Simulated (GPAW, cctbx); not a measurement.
## Mg3Mn3VSb: deformation density and structure factors from DFT

Question: by how much does bonding change the X-ray structure factors of Mg3Mn3VSb, how firmly does DFT give the change, and what does a routine refinement make of it?

The start was made by putting kin elements into a known structure type; the compound need not exist, or be stable, in this form. All numbers below are calculated.

**1. Find the equilibrium geometry**

The density hangs on the geometry, so cell and atoms are relaxed first, with the symmetry held. The cutoff is set higher than for the density because stress converges slowly with plane waves.

Settings: GPAW 26.7.0, PBE, 570 eV, 4×4×4 k-points, Fermi–Dirac width 0.1 eV, spin-polarised, BFGS to 0.03 eV/Å.

```text
cell
1.0
    -4.662000000    0.000000000    0.000000000
     0.000000000    3.024500000    5.034000000
     0.000000000    3.024500000   -5.034000000
Sb Mn V Mg
1 3 1 3
Direct
0.500000000 0.671500000 0.328500000
0.000000000 0.336000000 0.664000000
0.000000000 0.822000000 0.659600000
0.000000000 0.340400000 0.178000000
0.000000000 0.839300000 0.160700000
0.500000000 0.166500000 0.833500000
0.500000000 0.670000000 0.833200000
0.500000000 0.166800000 0.330000000
```

```console
$ OMP_NUM_THREADS=1 mpirun -n 4 gpaw python run.py > gpaw.log
```

```text
BFGS:    0      -45.075534        0.430243
BFGS:    1      -45.088421        0.382633
BFGS:    2      -45.156593        0.364973
BFGS:    3      -45.163081        0.337641
...
BFGS:   12      -45.220560        0.039636
BFGS:   13      -45.220997        0.033183
BFGS:   14      -45.221491        0.024404
cell  4.6440 5.8526 5.8526  119.79 90.00 90.00
volume 138.045 A^3, largest force 0.022 eV/A, largest stress 0.20 GPa
```

After 14 steps the volume has changed by -2.8 % and the energy by -0.146 eV; the largest stress left is 0.20 GPa. It took 20 min on 4 cores of Intel(R) Xeon(R) Platinum 8488C (Sapphire Rapids) (shared host), peak memory 2.1 GiB.

Relaxed structure: Amm2 (no. 38), a = 4.6440 Å, b = 5.8708 Å, c = 10.1266 Å, α = 90.00°, β = 90.00°, γ = 90.00°.

```csv
atom,mult.,x,y,z
Sb1,2,1/2,1/2,0.1709
Mn1,2,0,1/2,5/6
Mn2,4,0,0.7608,0.0765
V1,2,0,1/2,0.3508
Mg1,2,1/2,1/2,0.6670
Mg2,4,1/2,0.7418,0.9188
```

**2. Density and charge transfer**

X-rays see the whole electron density, so the PAW density is rebuilt with its core regions. Subtracting spherical free atoms from the same code cancels the cores and leaves the deformation density Δρ, the part due to bonding.

Settings: PBE, 450 eV, 5×5×5 k-points, Fermi–Dirac width 0.1 eV, spin-polarised; primitive cell of 8 atoms.

```console
$ OMP_NUM_THREADS=1 mpirun -n 4 gpaw python run.py > gpaw.log
```

```text
|iter:   1|       0s |  -45.089925 | +0.54 |       | +14.0413|
|iter:   2|       4s |  -44.486824 | -1.14 | -1.16 | +13.9035|
|iter:   3|       9s |  -44.317606 | -1.42 | -1.27 | +13.4723|
...
|iter:  26|     111s |  -45.035011c| -5.89 | -3.90 |  +7.0041|
|iter:  27|     115s |  -45.035033c| -6.75 | -4.26c|  +7.0018|
|iter:  28|     117s |  -45.035034c| -7.48c| -4.81c|  +7.0023|
```

```text
grid (48, 60, 60)  electrons 185.000  moved by bonding 1.171 e
deformation density beyond 0.5 A of the nuclei: max 0.215, min -0.201 e/A^3
atom        x       y       z   Voronoi charge  moment
Sb1    0.5000  0.3291  0.6709      0.028      -0.00
Mn2    0.0000  0.6667  0.3333     -0.120       3.30
Mn3    0.0000  0.6843  0.8372     -0.109       3.11
Mn4    0.0000  0.1628  0.3157     -0.109       3.11
V 5    0.0000  0.1492  0.8508     -0.099      -2.13
Mg6    0.5000  0.8330  0.1670      0.144      -0.04
Mg7    0.5000  0.8231  0.6606      0.133      -0.03
Mg8    0.5000  0.3394  0.1769      0.133      -0.03
mean inner potential of superposed free atoms 19.158 V
total magnetic moment 7.002 muB
```

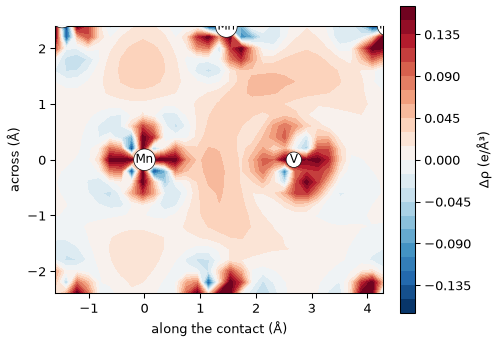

Deformation density in a plane through the shortest contact of the Mn atom at the origin; red gains electrons, blue loses them.

Mn gains most (-0.11 e) and Mg loses most (+0.14 e), in averages over each element's sites, which isn't the order of electronegativity: valence and coordination count too, and Voronoi cells cut space at the midplane whatever the atoms' sizes. Such charges fall far short of formal ones, since overlapping free atoms already put density on their neighbours. Along the shortest contact from the Mn atom at the map's origin, Mn–V at 2.68 Å, Δρ is +0.05 e/Å³ at the midpoint; the highest value on the line, +0.18, lies at the edge of the range, 0.5 Å from Mn, and is an atomic rather than a bond feature: little piles up between the atoms, as is usual in a metallic crystal, which this run finds. At the midpoints of other shortest contacts it is +0.01 (Mn–Mn, 2.81 Å), +0.01 (Mn–Mg, 2.82 Å), -0.01 (Mg–Mg, 2.84 Å) and 0.00 (V–Mg, 2.86 Å) e/Å³. Point values carry grid noise of about 0.01 e/Å³. The cell's moment is 7.00 μB; the largest inside an atomic sphere is 3.30 μB. The run needed 28 iterations, 2.2 min.

**3. From the density to structure factors**

The Fourier components of Δρ, added to those of the free atoms, give the static X-ray structure factors; the Mott–Bethe relation turns them into the Fourier components V of the potential that fast electrons feel.

```text
static structure factors of the conventional cell: F in electrons, V (Mott-Bethe) in volts
   h  k  l      d  |F| table  |F| free   |F| DFT   change   |V| free  |V| DFT  change %
   0  1  1  5.0790    62.381    62.317    62.099   -0.218     1.532    1.619      5.7
   0  0  2  5.0633    62.099    62.024    61.710   -0.314     1.163    1.295     11.4
   1  0  0  4.6440    18.925    18.915    20.466    1.551     1.104    0.549    -50.3
   1  1  1  3.4273    80.048    80.041    80.340    0.299     1.999    1.939     -3.0
   1  0  2  3.4225    81.793    81.773    82.129    0.356     2.246    2.178     -3.0
   0  2  0  2.9354    63.990    64.010    64.070    0.060     1.596    1.587     -0.5
   0  1  3  2.9263    73.590    73.605    73.734    0.129     1.613    1.594     -1.1
   0  2  2  2.5395   145.478   145.118   145.107   -0.011     4.764    4.763     -0.0
   0  0  4  2.5316   131.214   130.888   130.764   -0.124     4.395    4.406      0.2
   1  2  0  2.4813    67.805    67.823    68.034    0.211     1.381    1.360     -1.6
   1  1  3  2.4758    59.148    59.222    59.258    0.037     1.376    1.373     -0.2
   2  0  0  2.3220   275.337   274.563   274.086   -0.476     8.543    8.585      0.5
   1  2  2  2.2281   230.943   230.249   229.532   -0.718     7.015    7.074      0.8
   1  0  4  2.2228   235.618   234.908   234.245   -0.663     7.085    7.139      0.8
```

The largest X-ray change is +1.55 e on 100, 8.2 % of |F|. For electrons V goes as (Z − F)/g², so a change of F counts against Z − F, which is small at low angle and wherever the atoms' terms cancel: |V| of 100 moves by -50.3 % (1.10 to 0.55 V) against +8.2 % in |F|. These compare absolute values; so weak a component may also change sign. The last three rows still change by up to 0.72 e; the table stops while the angles are still low. The tabulated Hartree–Fock atoms differ from the free DFT atoms by up to 0.77 e, so the choice of reference atom matters too.

**4. Convergence**

Cutoff and k-mesh: one is changed at a time, to find what the result needs.

```csv
run,ΔF 100 (e),ΔF 200 (e),ΔF 102 (e),q(Mn) (e),moved (e),time
450 eV 5×5×5,+1.551,-0.476,+0.356,-0.113,1.171,2.2 min
250 eV 5×5×5,+1.541,-0.488,+0.345,-0.111,1.239,61 s
350 eV 5×5×5,+1.549,-0.483,+0.353,-0.112,1.175,1e+02 s
750 eV 5×5×5,+1.550,-0.475,+0.357,-0.112,1.174,4.6 min
450 eV 2×2×2,+1.655,-0.521,+0.341,-0.120,1.184,49 s
450 eV 3×3×3,+1.515,-0.517,+0.358,-0.110,1.181,46 s
```

Within 0.03 e of the base on all three: 250 eV 5×5×5, 350 eV 5×5×5 and 750 eV 5×5×5; the cheapest takes 0.45 of the base's time. The largest error, 0.104 e, comes with 450 eV 2×2×2. Times are from shared hosts.

**5. What a spherical-atom refinement makes of it**

Routine crystallography fits spherical atoms. To see the bias, intensities are simulated from tabulated atoms plus the DFT change ΔF, so that bonding alone can misfit (6330 reflections of the full sphere, merged to the counts below, to 0.45 Å, 0.5 % proportional noise plus counting noise, assumed isotropic U as listed, Δρ smeared by the mean U) and refined with cctbx over different ranges.

| range | data | R1 | GooF | U Sb1 (true 0.0043) | U Mn1 (true 0.0056) | U Mn2 (true 0.0056) | U V1 (true 0.0057) | largest shift (Å) | Δρ max, min (e/Å³) |
| --- | --- | --- | --- | --- | --- | --- | --- | --- | --- |
| all data | 1794 | 0.0068 | 0.94 | 0.0043 | 0.0056 | 0.0056 | 0.0057 | 0.0007 | 0.37, -0.29 |
| low resolution, d > 0.84 | 299 | 0.0045 | 1.03 | 0.0044 | 0.0055 | 0.0056 | 0.0058 | 0.0022 | 0.12, -0.13 |
| high order, d < 0.75 | 1384 | 0.0080 | 0.93 | 0.0043 | 0.0056 | 0.0056 | 0.0057 | 0.0012 | 0.29, -0.22 |
| occupancies free, d > 0.7 | 512 | 0.0053 | 1.00 | 0.0043 | 0.0056 | 0.0057 | 0.0059 | 0.0019 | 0.18, -0.18 |

With all data GooF is 0.94, so at this noise the bonding hardly shows; the top residual peak lies 1.66 Å from Mn and 1.66 Å from Mn, between them. No U is off by more than 3 s.u. at low resolution. With Sb1 held at 1 and the scale free, the other occupancies refine to Mn1 1.001(0.002), Mn2 1.000(0.002), V1 1.001(0.002) and Mg1 1.000(0.003), within three s.u. of full.

**6. Answer**

Bonding moves 1.17 e in the primitive cell of Mg3Mn3VSb and changes the structure factors of the conventional cell in the table above by at most 1.55 e (100, 8.2 %). The shortest bond, Mn–V, has Δρ = +0.05 e/Å³ at its midpoint, with no localised bond charge. Within 0.03 e of the base on all three: 250 eV 5×5×5, 350 eV 5×5×5 and 750 eV 5×5×5; the cheapest takes 0.45 of the base's time. The largest error, 0.104 e, comes with 450 eV 2×2×2. With all data GooF is 0.94, so at this noise the bonding hardly shows. Limits: static density, frozen cores, no spin–orbit coupling; a ferromagnetic start is the only order tried, and the real ground state may be antiferromagnetic or insulating.

[Outputs are excerpts: Python notices, other lines and further rows are left out; steps that failed or that the build refused (PBEsol, TPSS) are not shown.]

[Logs are printed without paths, hosts, clocks, repeated set-up lines and the standing remarks that a program may print on its own settings, such as how far it seeks lower states.]
